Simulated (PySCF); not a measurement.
The calculation's input:

```
{"job": {"kind": "nmr", "xc": "PBE0", "basis": "pcSseg-1"}, "charge": 0, "multiplicity": 1}
C     -1.498594     0.064512    -2.522079
C     -1.249998    -0.259340    -1.129814
C     -1.004126    -0.512102     0.035042
C     -0.726429    -0.810211     1.394107
C      0.428345    -0.512039     2.023210
O      1.500388     0.099357     1.516694
Si     1.908836     0.731582     0.005300
H     -0.798811     0.841715    -2.870614
H     -2.521128     0.446922    -2.668432
H     -1.372086    -0.816081    -3.172080
H     -1.495164    -1.317447     1.984115
H      0.562670    -0.776956     3.077318
H      3.281845     1.261134     0.232868
H      1.953882    -0.326542    -1.040912
H      1.007899     1.849674    -0.389375
```

Run with:

```sh
OMP_NUM_THREADS=1 python probes_run.py task.json out
```

Geometry: PBE0-D3(BJ)/def2-SVP.

Computed with PBE0/pcSseg-1, SCF density, gas phase, non-relativistic in PySCF.

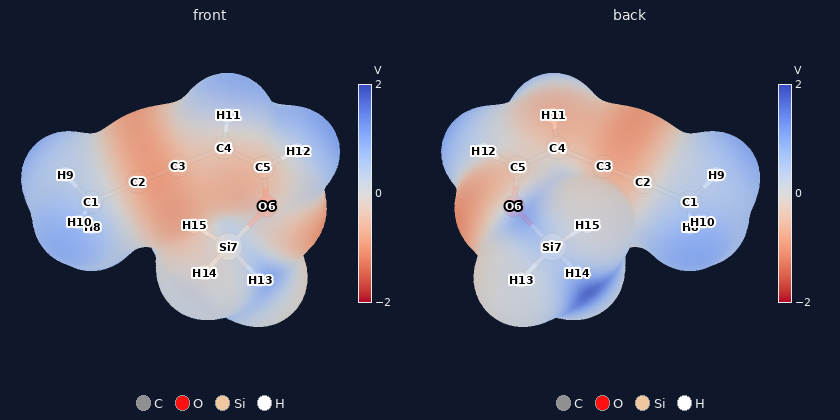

C5H8OSi (SMILES CC#C/C=C\O[SiH3]). The molecular electrostatic potential painted on the density surface at 0.002 e/bohr³, seen from the front and from behind; the colour scale runs from red (negative) to blue (positive).

Describe the electrostatic potential map.

The most negative region (about −1.0 V) lies over O6, the most positive (about +1.5 V) over Si7. O6 is a likely acceptor of a hydrogen bond.

Time and hardware: the PBE0/pcSseg-1 NMR shielding run behind this (15 atoms in its input) took 77 s on one thread of Intel Xeon at 2.5 GHz, with a peak memory of 0.8 GiB. The host was shared, so the time is rough.
